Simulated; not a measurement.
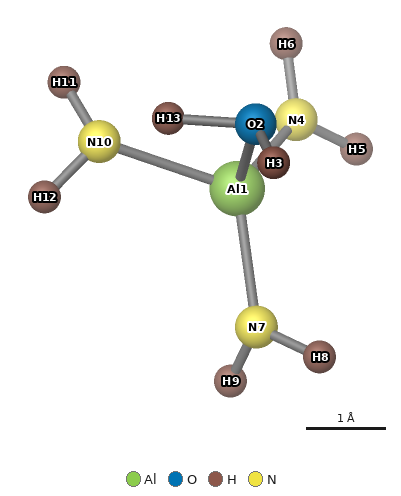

The starting structure (ball-and-stick view, seen at a tilt; atoms are numbered from 1 in the order of the input). Sticks mark near contacts. Bond lengths as drawn: Al–N 1.78 to 1.91 Å, Al–O 1.92 Å, H–N 1.01 Å and H–O 0.95 to 1.14 Å.

## AlN₃H₈O: molecular dynamics (part 1 of 4)

The run: molecular dynamics of AlN₃H₈O. Method and program: RKS BHLYP/def2-SVP.

It belongs to a series of runs on one base structure; here: dynamics from the highest image of the converged band. Figures and captions count atoms from 1; the log counts them from 0 in places.

**The program's output**
```
Engine: dft, aarch64-unknown-linux-gnu
Functional definition: BHLYP
  parameter a = 0.5
  exchange = (1 - a)*b88_x + a*exact_x
  correlation = lyp_c
1219 factors; integrals over basis functions are off by at most 3.3e-4 eV
mean field evaluation 1: about -13224.0669 eV, gradient 8.2e1 eV
mean field evaluation 2: about -13223.7294 eV, gradient 8.1e1 eV
mean field evaluation 4: about -13236.8513 eV, gradient 1.7e0 eV
mean field evaluation 8: about -13236.9024 eV, gradient 5.5e-2 eV
mean field evaluation 16: about -13236.9024 eV, gradient 1.4e-5 eV
mean field -13236.90236188 eV, -486.4471895044 hartree, gradient 1.4e-5 eV, S^2 0.000000; 0 other end points of the search recorded, 0 dependent functions left out
the calculation of the forces begins
reference -13236.90254902 eV, -486.4471963816 hartree; 25, 25 occupied and 89, 89 virtual orbitals, 1219 factors
md step     0: t =     0.00 fs  T =   300.0 K  F+E_penalty+E_count = -13236.90236188 eV  E_kin = 0.426558 eV  conserved = -13236.47580388 eV  (27 SCF iters)
these checks for a lower state are left out or cut short: starts, cluster_reference, orbital_swaps, neighbouring_geometries, increment
1219 factors; integrals over basis functions are off by at most 3.6e-4 eV
mean field -13236.89395384 eV, -486.4468805145 hartree, gradient 1.9e-5 eV, S^2 0.000000; 0 other end points of the search recorded, 0 dependent functions left out
the calculation of the forces begins
reference -13236.89414130 eV, -486.4468874038 hartree; 25, 25 occupied and 89, 89 virtual orbitals, 1219 factors
md step     1: t =     0.50 fs  T =   294.3 K  F+E_penalty+E_count = -13236.89395384 eV  E_kin = 0.418413 eV  conserved = -13236.47554079 eV  (31 SCF iters)
[... from here on the SCF iterations and repeated set-up lines of each step are left out, up to the last step ...]
md step     2: t =     1.00 fs  T =   279.4 K  F+E_penalty+E_count = -13236.87234712 eV  E_kin = 0.397327 eV  conserved = -13236.47501980 eV  (31 SCF iters)
md step     3: t =     1.50 fs  T =   261.0 K  F+E_penalty+E_count = -13236.84554933 eV  E_kin = 0.371076 eV  conserved = -13236.47447320 eV  (31 SCF iters)
md step     4: t =     2.00 fs  T =   244.8 K  F+E_penalty+E_count = -13236.82214625 eV  E_kin = 0.348060 eV  conserved = -13236.47408668 eV  (31 SCF iters)
md step     5: t =     2.50 fs  T =   235.1 K  F+E_penalty+E_count = -13236.80829334 eV  E_kin = 0.334327 eV  conserved = -13236.47396670 eV  (30 SCF iters)
md step     6: t =     3.00 fs  T =   233.4 K  F+E_penalty+E_count = -13236.80594557 eV  E_kin = 0.331808 eV  conserved = -13236.47413739 eV  (31 SCF iters)
md step     7: t =     3.50 fs  T =   237.6 K  F+E_penalty+E_count = -13236.81244679 eV  E_kin = 0.337904 eV  conserved = -13236.47454257 eV  (31 SCF iters)
md step     8: t =     4.00 fs  T =   243.6 K  F+E_penalty+E_count = -13236.82147135 eV  E_kin = 0.346427 eV  conserved = -13236.47504442 eV  (31 SCF iters)
md step     9: t =     4.50 fs  T =   246.1 K  F+E_penalty+E_count = -13236.82528704 eV  E_kin = 0.349851 eV  conserved = -13236.47543586 eV  (31 SCF iters)
md step    10: t =     5.00 fs  T =   240.9 K  F+E_penalty+E_count = -13236.81805188 eV  E_kin = 0.342555 eV  conserved = -13236.47549694 eV  (31 SCF iters)
md step    11: t =     5.50 fs  T =   227.9 K  F+E_penalty+E_count = -13236.79916150 eV  E_kin = 0.324045 eV  conserved = -13236.47511694 eV  (31 SCF iters)
md step    12: t =     6.00 fs  T =   211.2 K  F+E_penalty+E_count = -13236.77475243 eV  E_kin = 0.300320 eV  conserved = -13236.47443219 eV  (31 SCF iters)
md step    13: t =     6.50 fs  T =   198.0 K  F+E_penalty+E_count = -13236.75541355 eV  E_kin = 0.281581 eV  conserved = -13236.47383208 eV  (31 SCF iters)
md step    14: t =     7.00 fs  T =   194.5 K  F+E_penalty+E_count = -13236.75024502 eV  E_kin = 0.276525 eV  conserved = -13236.47371990 eV  (31 SCF iters)
md step    15: t =     7.50 fs  T =   201.6 K  F+E_penalty+E_count = -13236.76087920 eV  E_kin = 0.286695 eV  conserved = -13236.47418383 eV  (30 SCF iters)
md step    16: t =     8.00 fs  T =   214.7 K  F+E_penalty+E_count = -13236.78018939 eV  E_kin = 0.305270 eV  conserved = -13236.47491955 eV  (30 SCF iters)
md step    17: t =     8.50 fs  T =   226.0 K  F+E_penalty+E_count = -13236.79678617 eV  E_kin = 0.321295 eV  conserved = -13236.47549085 eV  (27 SCF iters)
md step    18: t =     9.00 fs  T =   229.2 K  F+E_penalty+E_count = -13236.80158786 eV  E_kin = 0.325949 eV  conserved = -13236.47563931 eV  (31 SCF iters)
md step    19: t =     9.50 fs  T =   222.6 K  F+E_penalty+E_count = -13236.79191508 eV  E_kin = 0.316539 eV  conserved = -13236.47537647 eV  (31 SCF iters)
md step    20: t =    10.00 fs  T =   208.6 K  F+E_penalty+E_count = -13236.77153909 eV  E_kin = 0.296654 eV  conserved = -13236.47488491 eV  (31 SCF iters)
md step    21: t =    10.50 fs  T =   192.4 K  F+E_penalty+E_count = -13236.74798487 eV  E_kin = 0.273603 eV  conserved = -13236.47438234 eV  (31 SCF iters)
md step    22: t =    11.00 fs  T =   179.4 K  F+E_penalty+E_count = -13236.72912029 eV  E_kin = 0.255081 eV  conserved = -13236.47403948 eV  (31 SCF iters)
md step    23: t =    11.50 fs  T =   173.3 K  F+E_penalty+E_count = -13236.72038580 eV  E_kin = 0.246434 eV  conserved = -13236.47395212 eV  (31 SCF iters)
md step    24: t =    12.00 fs  T =   175.2 K  F+E_penalty+E_count = -13236.72320368 eV  E_kin = 0.249066 eV  conserved = -13236.47413789 eV  (31 SCF iters)
md step    25: t =    12.50 fs  T =   183.0 K  F+E_penalty+E_count = -13236.73468638 eV  E_kin = 0.260151 eV  conserved = -13236.47453489 eV  (31 SCF iters)
md step    26: t =    13.00 fs  T =   192.5 K  F+E_penalty+E_count = -13236.74867832 eV  E_kin = 0.273680 eV  conserved = -13236.47499795 eV  (31 SCF iters)
md step    27: t =    13.50 fs  T =   198.9 K  F+E_penalty+E_count = -13236.75813321 eV  E_kin = 0.282820 eV  conserved = -13236.47531283 eV  (31 SCF iters)
md step    28: t =    14.00 fs  T =   199.2 K  F+E_penalty+E_count = -13236.75850018 eV  E_kin = 0.283237 eV  conserved = -13236.47526345 eV  (31 SCF iters)
md step    29: t =    14.50 fs  T =   194.3 K  F+E_penalty+E_count = -13236.75097475 eV  E_kin = 0.276207 eV  conserved = -13236.47476785 eV  (31 SCF iters)
md step    30: t =    15.00 fs  T =   189.6 K  F+E_penalty+E_count = -13236.74354199 eV  E_kin = 0.269531 eV  conserved = -13236.47401079 eV  (32 SCF iters)
md step    31: t =    15.50 fs  T =   193.1 K  F+E_penalty+E_count = -13236.74798598 eV  E_kin = 0.274576 eV  conserved = -13236.47341033 eV  (31 SCF iters)
md step    32: t =    16.00 fs  T =   211.2 K  F+E_penalty+E_count = -13236.77358307 eV  E_kin = 0.300239 eV  conserved = -13236.47334407 eV  (31 SCF iters)
md step    33: t =    16.50 fs  T =   244.5 K  F+E_penalty+E_count = -13236.82153653 eV  E_kin = 0.347676 eV  conserved = -13236.47386081 eV  (31 SCF iters)
md step    34: t =    17.00 fs  T =   288.1 K  F+E_penalty+E_count = -13236.88428861 eV  E_kin = 0.409596 eV  conserved = -13236.47469214 eV  (31 SCF iters)
md step    35: t =    17.50 fs  T =   333.4 K  F+E_penalty+E_count = -13236.94956722 eV  E_kin = 0.474023 eV  conserved = -13236.47554408 eV  (28 SCF iters)
md step    36: t =    18.00 fs  T =   371.9 K  F+E_penalty+E_count = -13237.00505665 eV  E_kin = 0.528734 eV  conserved = -13236.47632262 eV  (31 SCF iters)
md step    37: t =    18.50 fs  T =   396.2 K  F+E_penalty+E_count = -13237.04037061 eV  E_kin = 0.563309 eV  conserved = -13236.47706160 eV  (31 SCF iters)
md step    38: t =    19.00 fs  T =   400.6 K  F+E_penalty+E_count = -13237.04720097 eV  E_kin = 0.569590 eV  conserved = -13236.47761112 eV  (30 SCF iters)
md step    39: t =    19.50 fs  T =   383.0 K  F+E_penalty+E_count = -13237.02189167 eV  E_kin = 0.544503 eV  conserved = -13236.47738900 eV  (31 SCF iters)
md step    40: t =    20.00 fs  T =   350.0 K  F+E_penalty+E_count = -13236.97342253 eV  E_kin = 0.497696 eV  conserved = -13236.47572647 eV  (31 SCF iters)
md step    41: t =    20.50 fs  T =   322.1 K  F+E_penalty+E_count = -13236.93105848 eV  E_kin = 0.457981 eV  conserved = -13236.47307701 eV  (31 SCF iters)
md step    42: t =    21.00 fs  T =   326.1 K  F+E_penalty+E_count = -13236.93529630 eV  E_kin = 0.463627 eV  conserved = -13236.47166885 eV  (31 SCF iters)
md step    43: t =    21.50 fs  T =   374.5 K  F+E_penalty+E_count = -13237.00594299 eV  E_kin = 0.532556 eV  conserved = -13236.47338694 eV  (31 SCF iters)
md step    44: t =    22.00 fs  T =   450.2 K  F+E_penalty+E_count = -13237.11718021 eV  E_kin = 0.640097 eV  conserved = -13236.47708338 eV  (31 SCF iters)
md step    45: t =    22.50 fs  T =   516.3 K  F+E_penalty+E_count = -13237.21396010 eV  E_kin = 0.734082 eV  conserved = -13236.47987839 eV  (31 SCF iters)
md step    46: t =    23.00 fs  T =   543.3 K  F+E_penalty+E_count = -13237.25273892 eV  E_kin = 0.772463 eV  conserved = -13236.48027593 eV  (31 SCF iters)
md step    47: t =    23.50 fs  T =   524.6 K  F+E_penalty+E_count = -13237.22469009 eV  E_kin = 0.745955 eV  conserved = -13236.47873527 eV  (31 SCF iters)
md step    48: t =    24.00 fs  T =   474.3 K  F+E_penalty+E_count = -13237.15084820 eV  E_kin = 0.674380 eV  conserved = -13236.47646775 eV  (31 SCF iters)
md step    49: t =    24.50 fs  T =   415.0 K  F+E_penalty+E_count = -13237.06460895 eV  E_kin = 0.590092 eV  conserved = -13236.47451679 eV  (31 SCF iters)
md step    50: t =    25.00 fs  T =   367.3 K  F+E_penalty+E_count = -13236.99564426 eV  E_kin = 0.522230 eV  conserved = -13236.47341435 eV  (32 SCF iters)
md step    51: t =    25.50 fs  T =   343.3 K  F+E_penalty+E_count = -13236.96126491 eV  E_kin = 0.488116 eV  conserved = -13236.47314886 eV  (32 SCF iters)
md step    52: t =    26.00 fs  T =   346.5 K  F+E_penalty+E_count = -13236.96602196 eV  E_kin = 0.492633 eV  conserved = -13236.47338913 eV  (31 SCF iters)
md step    53: t =    26.50 fs  T =   374.5 K  F+E_penalty+E_count = -13237.00632382 eV  E_kin = 0.532492 eV  conserved = -13236.47383221 eV  (28 SCF iters)
md step    54: t =    27.00 fs  T =   422.4 K  F+E_penalty+E_count = -13237.07497008 eV  E_kin = 0.600544 eV  conserved = -13236.47442614 eV  (31 SCF iters)
md step    55: t =    27.50 fs  T =   483.1 K  F+E_penalty+E_count = -13237.16220702 eV  E_kin = 0.686846 eV  conserved = -13236.47536058 eV  (31 SCF iters)
md step    56: t =    28.00 fs  T =   546.1 K  F+E_penalty+E_count = -13237.25338935 eV  E_kin = 0.776525 eV  conserved = -13236.47686471 eV  (31 SCF iters)
md step    57: t =    28.50 fs  T =   596.1 K  F+E_penalty+E_count = -13237.32637872 eV  E_kin = 0.847529 eV  conserved = -13236.47884952 eV  (31 SCF iters)
md step    58: t =    29.00 fs  T =   614.5 K  F+E_penalty+E_count = -13237.35417439 eV  E_kin = 0.873732 eV  conserved = -13236.48044194 eV  (31 SCF iters)
md step    59: t =    29.50 fs  T =   590.3 K  F+E_penalty+E_count = -13237.31917465 eV  E_kin = 0.839296 eV  conserved = -13236.47987815 eV  (31 SCF iters)
md step    60: t =    30.00 fs  T =   536.2 K  F+E_penalty+E_count = -13237.23838145 eV  E_kin = 0.762383 eV  conserved = -13236.47599852 eV  (31 SCF iters)
md step    61: t =    30.50 fs  T =   495.4 K  F+E_penalty+E_count = -13237.17558186 eV  E_kin = 0.704337 eV  conserved = -13236.47124517 eV  (32 SCF iters)
md step    62: t =    31.00 fs  T =   514.0 K  F+E_penalty+E_count = -13237.20174436 eV  E_kin = 0.730905 eV  conserved = -13236.47083892 eV  (32 SCF iters)
md step    63: t =    31.50 fs  T =   595.5 K  F+E_penalty+E_count = -13237.32235972 eV  E_kin = 0.846715 eV  conserved = -13236.47564428 eV  (31 SCF iters)
md step    64: t =    32.00 fs  T =   693.2 K  F+E_penalty+E_count = -13237.46625742 eV  E_kin = 0.985685 eV  conserved = -13236.48057284 eV  (31 SCF iters)
md step    65: t =    32.50 fs  T =   755.3 K  F+E_penalty+E_count = -13237.55572742 eV  E_kin = 1.073914 eV  conserved = -13236.48181316 eV  (31 SCF iters)
md step    66: t =    33.00 fs  T =   762.5 K  F+E_penalty+E_count = -13237.56413467 eV  E_kin = 1.084179 eV  conserved = -13236.47995550 eV  (31 SCF iters)
md step    67: t =    33.50 fs  T =   728.2 K  F+E_penalty+E_count = -13237.51260487 eV  E_kin = 1.035358 eV  conserved = -13236.47724717 eV  (31 SCF iters)
md step    68: t =    34.00 fs  T =   677.6 K  F+E_penalty+E_count = -13237.43867468 eV  E_kin = 0.963476 eV  conserved = -13236.47519870 eV  (31 SCF iters)
md step    69: t =    34.50 fs  T =   631.9 K  F+E_penalty+E_count = -13237.37270996 eV  E_kin = 0.898544 eV  conserved = -13236.47416642 eV  (31 SCF iters)
md step    70: t =    35.00 fs  T =   602.8 K  F+E_penalty+E_count = -13237.33091391 eV  E_kin = 0.857071 eV  conserved = -13236.47384309 eV  (30 SCF iters)
md step    71: t =    35.50 fs  T =   594.3 K  F+E_penalty+E_count = -13237.31878255 eV  E_kin = 0.844943 eV  conserved = -13236.47383975 eV  (31 SCF iters)
md step    72: t =    36.00 fs  T =   606.6 K  F+E_penalty+E_count = -13237.33648379 eV  E_kin = 0.862472 eV  conserved = -13236.47401194 eV  (28 SCF iters)
md step    73: t =    36.50 fs  T =   637.6 K  F+E_penalty+E_count = -13237.38104454 eV  E_kin = 0.906550 eV  conserved = -13236.47449490 eV  (31 SCF iters)
md step    74: t =    37.00 fs  T =   681.5 K  F+E_penalty+E_count = -13237.44458012 eV  E_kin = 0.969019 eV  conserved = -13236.47556081 eV  (30 SCF iters)
md step    75: t =    37.50 fs  T =   726.8 K  F+E_penalty+E_count = -13237.51072500 eV  E_kin = 1.033358 eV  conserved = -13236.47736652 eV  (31 SCF iters)
md step    76: t =    38.00 fs  T =   755.2 K  F+E_penalty+E_count = -13237.55328449 eV  E_kin = 1.073723 eV  conserved = -13236.47956148 eV  (31 SCF iters)
md step    77: t =    38.50 fs  T =   747.0 K  F+E_penalty+E_count = -13237.54301118 eV  E_kin = 1.062162 eV  conserved = -13236.48084921 eV  (31 SCF iters)
md step    78: t =    39.00 fs  T =   695.3 K  F+E_penalty+E_count = -13237.46787359 eV  E_kin = 0.988592 eV  conserved = -13236.47928162 eV  (31 SCF iters)
md step    79: t =    39.50 fs  T =   622.4 K  F+E_penalty+E_count = -13237.35956701 eV  E_kin = 0.884972 eV  conserved = -13236.47459526 eV  (31 SCF iters)
md step    80: t =    40.00 fs  T =   577.3 K  F+E_penalty+E_count = -13237.29168040 eV  E_kin = 0.820880 eV  conserved = -13236.47080013 eV  (31 SCF iters)
md step    81: t =    40.50 fs  T =   596.0 K  F+E_penalty+E_count = -13237.31984922 eV  E_kin = 0.847381 eV  conserved = -13236.47246860 eV  (31 SCF iters)
md step    82: t =    41.00 fs  T =   662.5 K  F+E_penalty+E_count = -13237.41974920 eV  E_kin = 0.942048 eV  conserved = -13236.47770124 eV  (31 SCF iters)
md step    83: t =    41.50 fs  T =   725.8 K  F+E_penalty+E_count = -13237.51298191 eV  E_kin = 1.031988 eV  conserved = -13236.48099387 eV  (30 SCF iters)
md step    84: t =    42.00 fs  T =   748.1 K  F+E_penalty+E_count = -13237.54428587 eV  E_kin = 1.063748 eV  conserved = -13236.48053833 eV  (30 SCF iters)
md step    85: t =    42.50 fs  T =   727.3 K  F+E_penalty+E_count = -13237.51239997 eV  E_kin = 1.034189 eV  conserved = -13236.47821141 eV  (30 SCF iters)
md step    86: t =    43.00 fs  T =   682.9 K  F+E_penalty+E_count = -13237.44699264 eV  E_kin = 0.970919 eV  conserved = -13236.47607391 eV  (30 SCF iters)
md step    87: t =    43.50 fs  T =   635.5 K  F+E_penalty+E_count = -13237.37845035 eV  E_kin = 0.903594 eV  conserved = -13236.47485645 eV  (30 SCF iters)
md step    88: t =    44.00 fs  T =   598.5 K  F+E_penalty+E_count = -13237.32525230 eV  E_kin = 0.850918 eV  conserved = -13236.47433464 eV  (30 SCF iters)
md step    89: t =    44.50 fs  T =   577.9 K  F+E_penalty+E_count = -13237.29579891 eV  E_kin = 0.821702 eV  conserved = -13236.47409705 eV  (30 SCF iters)
md step    90: t =    45.00 fs  T =   576.6 K  F+E_penalty+E_count = -13237.29388928 eV  E_kin = 0.819910 eV  conserved = -13236.47397959 eV  (30 SCF iters)
md step    91: t =    45.50 fs  T =   595.7 K  F+E_penalty+E_count = -13237.32108741 eV  E_kin = 0.846974 eV  conserved = -13236.47411308 eV  (28 SCF iters)
md step    92: t =    46.00 fs  T =   633.1 K  F+E_penalty+E_count = -13237.37489164 eV  E_kin = 0.900116 eV  conserved = -13236.47477547 eV  (30 SCF iters)
md step    93: t =    46.50 fs  T =   681.3 K  F+E_penalty+E_count = -13237.44483899 eV  E_kin = 0.968662 eV  conserved = -13236.47617717 eV  (29 SCF iters)
md step    94: t =    47.00 fs  T =   725.7 K  F+E_penalty+E_count = -13237.50995963 eV  E_kin = 1.031789 eV  conserved = -13236.47817016 eV  (30 SCF iters)
md step    95: t =    47.50 fs  T =   747.1 K  F+E_penalty+E_count = -13237.54209326 eV  E_kin = 1.062206 eV  conserved = -13236.47988758 eV  (30 SCF iters)
md step    96: t =    48.00 fs  T =   731.5 K  F+E_penalty+E_count = -13237.51989011 eV  E_kin = 1.040161 eV  conserved = -13236.47972864 eV  (30 SCF iters)
md step    97: t =    48.50 fs  T =   685.8 K  F+E_penalty+E_count = -13237.45179049 eV  E_kin = 0.975094 eV  conserved = -13236.47669663 eV  (30 SCF iters)
md step    98: t =    49.00 fs  T =   642.9 K  F+E_penalty+E_count = -13237.38691501 eV  E_kin = 0.914099 eV  conserved = -13236.47281568 eV  (30 SCF iters)
md step    99: t =    49.50 fs  T =   640.4 K  F+E_penalty+E_count = -13237.38281113 eV  E_kin = 0.910529 eV  conserved = -13236.47228168 eV  (30 SCF iters)
md step   100: t =    50.00 fs  T =   683.2 K  F+E_penalty+E_count = -13237.44725106 eV  E_kin = 0.971481 eV  conserved = -13236.47576975 eV  (30 SCF iters)
md step   101: t =    50.50 fs  T =   738.5 K  F+E_penalty+E_count = -13237.52930384 eV  E_kin = 1.050008 eV  conserved = -13236.47929615 eV  (30 SCF iters)
md step   102: t =    51.00 fs  T =   769.2 K  F+E_penalty+E_count = -13237.57372077 eV  E_kin = 1.093713 eV  conserved = -13236.48000778 eV  (30 SCF iters)
md step   103: t =    51.50 fs  T =   763.1 K  F+E_penalty+E_count = -13237.56366379 eV  E_kin = 1.085040 eV  conserved = -13236.47862404 eV  (30 SCF iters)
md step   104: t =    52.00 fs  T =   729.7 K  F+E_penalty+E_count = -13237.51447344 eV  E_kin = 1.037502 eV  conserved = -13236.47697155 eV  (31 SCF iters)
md step   105: t =    52.50 fs  T =   684.0 K  F+E_penalty+E_count = -13237.44844186 eV  E_kin = 0.972510 eV  conserved = -13236.47593144 eV  (31 SCF iters)
md step   106: t =    53.00 fs  T =   636.8 K  F+E_penalty+E_count = -13237.38082135 eV  E_kin = 0.905434 eV  conserved = -13236.47538719 eV  (31 SCF iters)
md step   107: t =    53.50 fs  T =   594.4 K  F+E_penalty+E_count = -13237.32017040 eV  E_kin = 0.845215 eV  conserved = -13236.47495507 eV  (31 SCF iters)
md step   108: t =    54.00 fs  T =   561.8 K  F+E_penalty+E_count = -13237.27332622 eV  E_kin = 0.798845 eV  conserved = -13236.47448090 eV  (31 SCF iters)
md step   109: t =    54.50 fs  T =   543.9 K  F+E_penalty+E_count = -13237.24752665 eV  E_kin = 0.773414 eV  conserved = -13236.47411259 eV  (31 SCF iters)
md step   110: t =    55.00 fs  T =   544.4 K  F+E_penalty+E_count = -13237.24820410 eV  E_kin = 0.774049 eV  conserved = -13236.47415477 eV  (28 SCF iters)
md step   111: t =    55.50 fs  T =   562.3 K  F+E_penalty+E_count = -13237.27446714 eV  E_kin = 0.799575 eV  conserved = -13236.47489237 eV  (31 SCF iters)
md step   112: t =    56.00 fs  T =   589.8 K  F+E_penalty+E_count = -13237.31505141 eV  E_kin = 0.838639 eV  conserved = -13236.47641244 eV  (31 SCF iters)
md step   113: t =    56.50 fs  T =   611.4 K  F+E_penalty+E_count = -13237.34766617 eV  E_kin = 0.869306 eV  conserved = -13236.47836062 eV  (30 SCF iters)
```

Timing: the BHLYP/def2-SVP dynamics run behind this (13 atoms in its input) took 5.9 min of wall time on 4 threads of Arm Neoverse V1, with a peak memory of 0.26 GiB. The command was `dft run input.yaml --threads 4 --pin off --max-ram 5120MiB --backend cpu --events-out ev --progress --plain --runs-dir out`. The host was shared, and the program was a development build.
